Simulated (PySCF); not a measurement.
# Si$_{2}$H$_{4}$Cl$_{2}$: one change and its effect

System: Si$_{2}$H$_{4}$Cl$_{2}$.
Method of the first run: GIAO PBE0/6-31G* NMR shielding, non-relativistic, gas phase (PySCF 2.14.0).

The geometry comes from this level: PBE0-D3(BJ)/def2-SVP. Text and figures count atoms from 1; the logs count them from 0 in places.

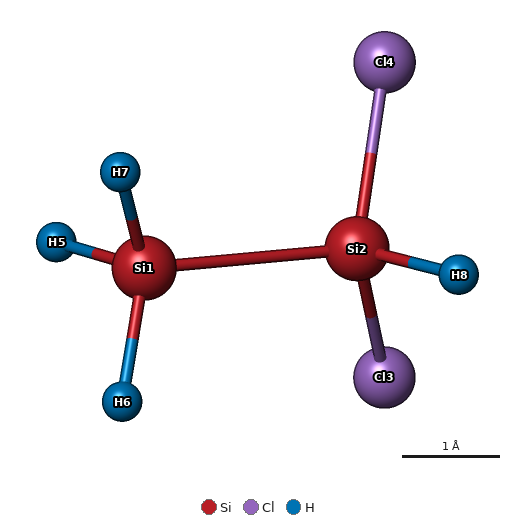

Fig. 1: The input geometry (ball-and-stick view, seen at a tilt; atoms are numbered from 1 in the order of the input). Bond lengths as drawn: Cl–Si 2.07 Å, H–Si 1.49 Å and Si–Si 2.34 Å.

**The input, the first run**
```
{"job": {"kind": "nmr", "xc": "PBE0", "basis": "6-31G*", "pop": true}, "charge": 0, "multiplicity": 1}
Si    -0.662042     0.013363     0.543219
Si     1.634164     0.345655     0.807839
Cl     2.632324    -1.069273    -0.322046
Cl     2.108037     2.235311     0.114396
H     -0.982492     0.117338    -0.910423
H     -1.033596    -1.341418     1.050454
H     -1.408324     1.058595     1.306143
H      2.140742     0.243704     2.202533
```

The first line tells a small driver script what to run in PySCF; the rest is the geometry in Å.

Command:
```bash
OMP_NUM_THREADS=1 python <driver script> task.json out
```

Hardware: 1 CPU thread, shared host.

**Output (the first run)**
```
coarse grid: 8976 points
cycle   1  E = -1501.2719127675  dE =  1.074e-01  |g| = 3.222e-01  |ddm| = 2.504e+00
cycle   2  E = -1501.2570217310  dE =  1.489e-02  |g| = 3.937e-01  |ddm| = 1.020e+00
cycle   3  E = -1501.3069920790  dE = -4.997e-02  |g| = 1.654e-02  |ddm| = 5.735e-01
cycle   4  E = -1501.3070655908  dE = -7.351e-05  |g| = 7.219e-03  |ddm| = 3.083e-02
cycle   5  E = -1501.3070817080  dE = -1.612e-05  |g| = 8.744e-04  |ddm| = 1.121e-02
cycle   6  E = -1501.3070819968  dE = -2.889e-07  |g| = 2.035e-04  |ddm| = 1.855e-03
final grid: 68832 points
cycle   7  E = -1501.2542635330  dE = -4.515e-06  |g| = 1.398e-03  |ddm| = 9.135e-03
cycle   8  E = -1501.2542636516  dE = -1.186e-07  |g| = 1.289e-03  |ddm| = 4.170e-03
cycle   9  E = -1501.2542641878  dE = -5.362e-07  |g| = 1.285e-04  |ddm| = 2.071e-03
cycle  10  E = -1501.2542641932  dE = -5.388e-09  |g| = 3.350e-05  |ddm| = 2.206e-04
cycle  11  E = -1501.2542641935  dE = -3.643e-10  |g| = 4.788e-06  |ddm| = 4.884e-05
converged SCF energy = -1501.2542641935

GIAO shielding tensors (ppm)
atom      isotropic    diamagn.    paramagn.     s11        s22        s33       span
  0 Si     479.299     881.705    -402.406    473.786    478.915    485.195     11.409
  1 Si     361.802     876.965    -515.163    324.841    376.270    384.295     59.454
  2 Cl     909.416    1147.436    -238.020    755.453    942.742   1030.054    274.601
  3 Cl     909.372    1147.101    -237.730    754.592    942.379   1031.144    276.553
  4 H       28.096      29.543      -1.448     25.030     26.660     32.598      7.568
  5 H       28.269      29.104      -0.834     24.960     26.382     33.467      8.507
  6 H       28.268      28.922      -0.654     24.929     26.416     33.459      8.531
  7 H       25.797      26.870      -1.072     22.591     23.823     30.978      8.388
```

The second run used a changed input.

**The two runs side by side**

```csv
quantity,the first run,the second run
outcome,converged,converged
total energy (hartree),−1501.254264,−1501.146345
HOMO (eV),−8.36,−8.55
LUMO (eV),−0.51,−0.70
dipole moment (D),2.05,2.90
shielding of Si1 (ppm),479.3,512.8
shielding of Si2 (ppm),361.8,367.6
shielding of Cl3 (ppm),909.4,932.5
shielding of Cl4 (ppm),909.4,932.5
shielding of H5 (ppm),28.1,29.0
shielding of H6 (ppm),28.3,29.2
shielding of H8 (ppm),25.8,26.7
SCF iterations,11,10
basis functions,80,60
wall time (shared host),5.4 s,4.2 s
```

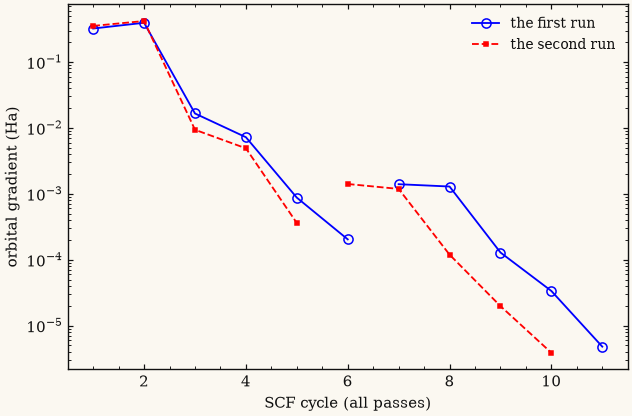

Fig. 2: Convergence of the two runs: orbital gradient against the SCF cycle. A break in a curve parts two SCF passes (coarse and final grid). The first run takes 11 cycles in all, and the second run takes 10.

What was changed in the input?

The change (lines with − go, lines with + come):
```diff
-"basis": "6-31G*"
+"basis": "6-31G"
```

The total energy of the second run is 67.7 kcal/mol higher, which measures the change of settings and not a stability. The HOMO goes from −8.36 to −8.55 eV. The LUMO goes from −0.51 to −0.70 eV. The dipole moment goes from 2.05 to 2.90 D. Of all shieldings, the largest change is that of Si1, by +33.5 ppm. The SCF takes 10 iterations against 11. The basis functions go from 80 to 60.

**Output (the second run)**
```
coarse grid: 8976 points
cycle   1  E = -1501.1471638960  dE =  2.293e-01  |g| = 3.529e-01  |ddm| = 2.561e+00
cycle   2  E = -1501.1356073655  dE =  1.156e-02  |g| = 4.188e-01  |ddm| = 1.442e+00
cycle   3  E = -1501.1995691847  dE = -6.396e-02  |g| = 9.365e-03  |ddm| = 7.544e-01
cycle   4  E = -1501.1996018136  dE = -3.263e-05  |g| = 4.900e-03  |ddm| = 3.107e-02
cycle   5  E = -1501.1996116286  dE = -9.815e-06  |g| = 3.602e-04  |ddm| = 1.069e-02
final grid: 68832 points
cycle   6  E = -1501.1463443001  dE = -3.493e-06  |g| = 1.408e-03  |ddm| = 9.858e-03
cycle   7  E = -1501.1463445049  dE = -2.048e-07  |g| = 1.186e-03  |ddm| = 4.433e-03
cycle   8  E = -1501.1463449603  dE = -4.555e-07  |g| = 1.193e-04  |ddm| = 2.180e-03
cycle   9  E = -1501.1463449664  dE = -6.028e-09  |g| = 1.975e-05  |ddm| = 2.630e-04
cycle  10  E = -1501.1463449665  dE = -1.701e-10  |g| = 3.861e-06  |ddm| = 4.912e-05
converged SCF energy = -1501.1463449665

GIAO shielding tensors (ppm)
atom      isotropic    diamagn.    paramagn.     s11        s22        s33       span
  0 Si     512.828     880.903    -368.075    501.306    509.993    527.185     25.879
  1 Si     367.559     877.653    -510.093    310.920    393.211    398.548     87.628
  2 Cl     932.491    1147.400    -214.909    774.917    935.903   1086.654    311.738
  3 Cl     932.512    1147.162    -214.650    773.629    935.567   1088.339    314.710
  4 H       29.039      28.518       0.521     25.552     27.306     34.259      8.706
  5 H       29.164      28.602       0.561     25.345     26.981     35.164      9.819
  6 H       29.162      28.528       0.633     25.315     27.010     35.161      9.846
  7 H       26.729      27.961      -1.232     22.875     24.322     32.991     10.116
```

Hardware used for the timed runs behind this: one thread of Arm Neoverse V1. The machines were shared with other jobs.
